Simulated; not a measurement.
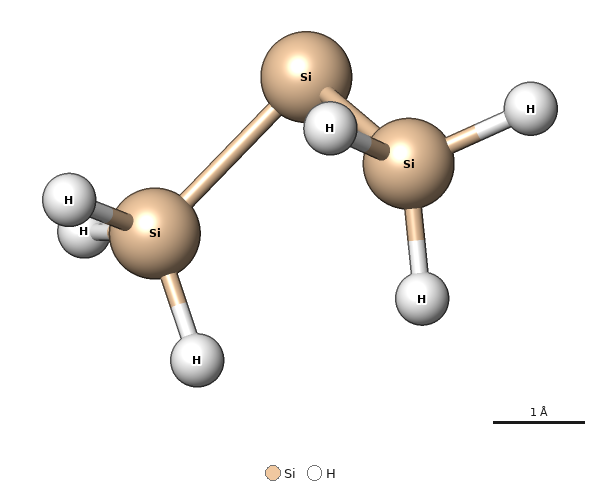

The structure as given in the input (ball-and-stick view, seen at a tilt).

**Si3H6: single-point calculation**

Si3H6, computed with B2PLYP/def2-SVP, RKS.

The geometry was optimised with B3LYP/def2-SVP.

## Input
```yaml
crystal:
  periodic: [false, false, false]
  atoms:
    - {symbol: Si, position_ang: [-1.200288, 0.699960, -1.084212]}
    - {symbol: Si, position_ang: [1.094633, -0.012697, -0.968169]}
    - {symbol: Si, position_ang: [0.858226, -0.943560, 1.237677]}
    - {symbol: H, position_ang: [-2.225629, -0.243680, -0.539041]}
    - {symbol: H, position_ang: [-1.603740, 1.078682, -2.472879]}
    - {symbol: H, position_ang: [-1.228737, 1.950329, -0.251305]}
    - {symbol: H, position_ang: [-0.402030, -1.700821, 1.515730]}
    - {symbol: H, position_ang: [0.887302, 0.258794, 2.138473]}
    - {symbol: H, position_ang: [2.017463, -1.810207, 1.611425]}
basis:
  gaussian:
    orbitals: def2-SVP
hamiltonian:
  xc: {name: B2PLYP}
correlation:
  frozen_orbitals: {H: 0, Si: 5}
```

Hardware: 1 thread of Arm Neoverse V2, 24 GiB of memory available, shared host.

Launch command:
```bash
dft run input.yaml --threads 1 --pin off --max-ram 3480MiB --events-out events.jsonl --progress --plain --runs-dir runs
```

## Log
```
Functional definition: B2PLYP
  name "B2PLYP"
  parameter a = 0.53
  parameter c = 0.27
  exchange = (1 - a)*b88_x + a*exact_x
  correlation = (1 - c)*lyp_c + c*(mp2_os + mp2_ss)
811 factors; integrals over basis functions are off by at most 1.3e-3 eV
mean field evaluation 1: about -23706.8068 eV, gradient 1.0e1 eV
mean field evaluation 2: about -23706.8627 eV, gradient 1.0e1 eV
mean field evaluation 4: about -23707.4332 eV, gradient 1.0e0 eV
mean field evaluation 8: about -23707.4399 eV, gradient 1.1e-2 eV
mean field evaluation 16: about -23707.4399 eV, gradient 1.1e-5 eV
mean field -23707.43990495 eV, -871.2323470271 hartree, gradient 7.8e-7 eV, S^2 0.000000; 0 other end points of the search recorded, 0 dependent functions left out; unrestricted orbitals would lower it
15 core orbitals not correlated: weight in the atoms' cores, before any rotation towards them, 1.000 or more for the frozen orbitals, at most 0.000 for the correlated occupied ones
reference -23707.44008251 eV, -871.2323535520 hartree; 9, 9 occupied and 60, 60 virtual orbitals, 811 factors
second order -9.80702426 eV of doubles, -0.00000000 eV of singles
Total energy: -23710.08797906 eV, -871.3296619554 hartree
```

## Key numbers

- outcome: converged
- total energy: −871.329662 hartree
- SCF energy: −871.232354 hartree
- basis functions: 84
- SCF solution under orbital rotations: stable within restricted orbitals
- wall time: 3.9 s
- peak memory: 0.14 GiB
